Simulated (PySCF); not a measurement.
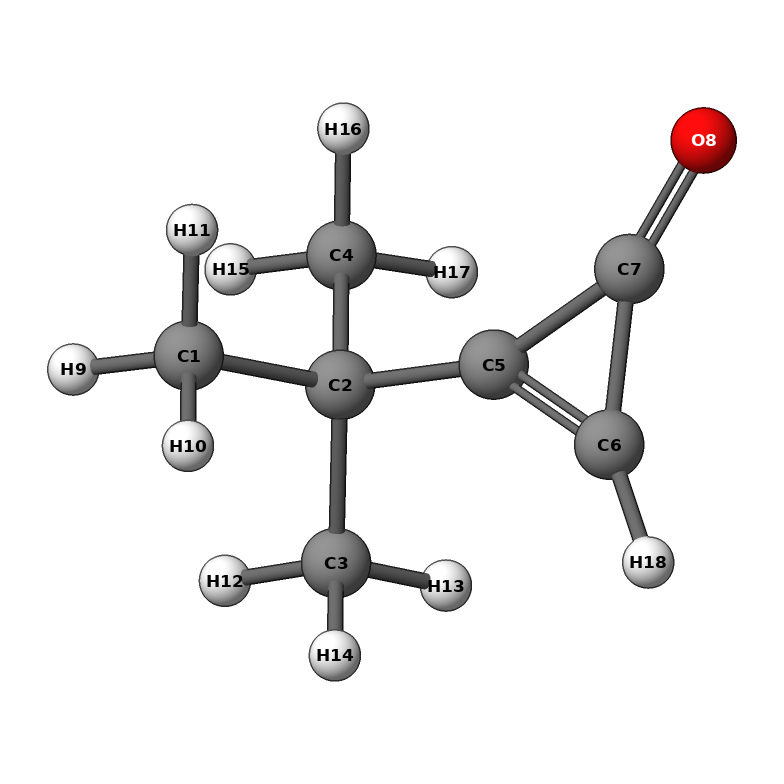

The questions are on isotropic NMR shieldings of the C atoms. Geometry: an image of a reaction path computed with GFN2-xTB, not a minimum. Properties computed with GIAO PBE0/pcSseg-1 NMR shielding, non-relativistic, gas phase (PySCF 2.14.0).

List the isotropic NMR shieldings of the C atoms.

| atom | σ (ppm) |
| --- | --- |
| C1 | 157.1 |
| C2 | 151.2 |
| C3 | 158.4 |
| C4 | 157.6 |
| C5 | −3.7 |
| C6 | 32.0 |
| C7 | 34.3 |

The PBE0/pcSseg-1 NMR shielding run behind this (18 atoms in its input) took 66 s on one thread (processor not recorded).
